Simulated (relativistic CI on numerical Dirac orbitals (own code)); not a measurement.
Run report: Cm⁴⁺, relativistic CI calculation

Cm⁴⁺. Computed at this level: Dirac-Coulomb-Breit CI, KLI orbitals optimised for each configuration, model QED (radiative potential, 1s self-energy scaled to tabulated hydrogen-like ionisation energies), valence Slater integrals scaled by 0.8, multiplet model of photoemission in the sudden approximation (relativistic CI on numerical Dirac orbitals, in-house).

### Summary

| quantity | value |
| --- | --- |
| outcome | converged |
| hardware | 1 CPU thread, shared host |
| CPU time | 16 s |

### Notes

Caveats: free-ion energies without screening by ligands, so binding energies differ from solids by tens of eV.

### The input
```
atom Cm  Z=96  charge=4  electrons=92
nucleus A=247  rms_radius_fm=5.8153
hamiltonian dirac-coulomb  breit=on  qed=on  c_scale=1
orbitals kli  potential=per-configuration
slater_scale 0.8
correlation none
mixing on
configurations
  [Rn] 5f6
  [Rn] 5f5
end
photoemission 5f valence T=80 lorentz=0.2 gauss=0.3
crystal_field free
```

The program writes its results to a structured record and prints no log; tables and figures of this report are taken from that record.

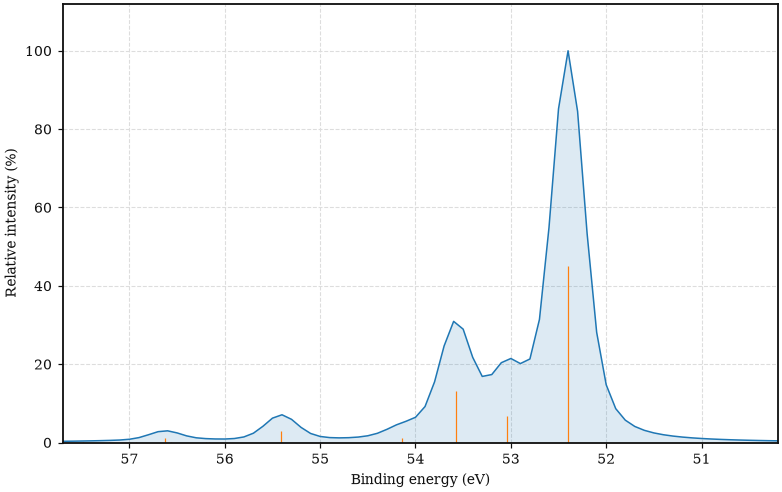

*5f valence photoemission of Cm V (Cm⁴⁺), [Rn] 5f⁶, in no crystal field (free ion). Sticks are the strongest transitions, on a scale of their own. Multiplet model: relativistic Dirac–Coulomb–Breit theory, one configuration a step, Slater integrals scaled by 0.8, 80 K, Voigt broadening (Lorentzian 0.2 eV, Gaussian 0.3 eV full widths), computed with a radial Dirac CI code.*

The main maxima lie at 52.4 eV (100), 53.0 eV (21), 53.6 eV (31) and 55.4 eV (7), heights in % of the largest; the centroid is at 53.0 eV. The ground state has S = 2.31.
